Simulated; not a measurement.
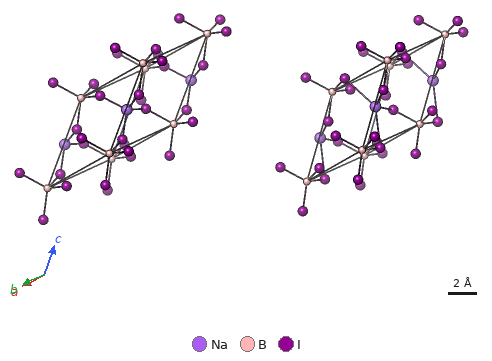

Two geometries of crystalline NaBI$_{4}$ (built on the BPO4-82 type type), drawn at one scale. One is the start of a relaxation, the other its converged end. A ball-and-stick model of the cell of the calculation, seen from a free direction.

Computed with an electronic-structure code, DFT, PBEsol, plane waves, PAW. (plane-wave cutoff 420 eV; k-point mesh 4 × 4 × 4; occupations fermi dirac; smearing width 0.03 eV; no spin polarisation; cell and atoms relaxed; force threshold 0.01 eV/Å; at most 120 steps)

### Which one is relaxed?

The right one is the relaxed one. After 8 accepted moves (10 points after the start) the energy has fallen by 979 meV per atom. The largest force component goes from 4.8 to 0.0052 eV/Å. The pressure goes from 7.83 to 0.01 GPa. The line search rejected the trial step at point 7 of the run. The SCF was repeated once at an unchanged geometry on a basis and grid sized afresh for the cell, which shifted the energy by 0.1 meV per atom at most. The largest moves relative to the cell, 0.99 Å, are those of I atoms. Na and B stay in place. The volume changes by −1.8 %, with a = b = c 7.059 → 6.831 Å (−3.2 %), α 122.7° → 117.4°, β 122.7° → 117.4°, γ 85.4° → 94.5°. Near-neighbour distances that change, for instance: I–Na 2.280 → 3.150 Å, B–I 2.380 → 2.243 Å. Bond angles that change, for instance: Na–I–B 132.4° → 102.3°, I–Na–I 111.8° → 140.6°, I–Na–I 108.3° → 96.5°. The space group stays I-4 (No. 82).

Cost: the PBEsol relaxation behind this (6 atoms in its input) took 55 s of wall time on 2 threads of Arm Neoverse V2, with a peak memory of 0.51 GiB. The command was `dft run input.yaml --threads 2 --pin off --max-ram 2211MiB --backend cpu --events-out ev --progress --plain --runs-dir out`. The host was shared, and the program was a development build.
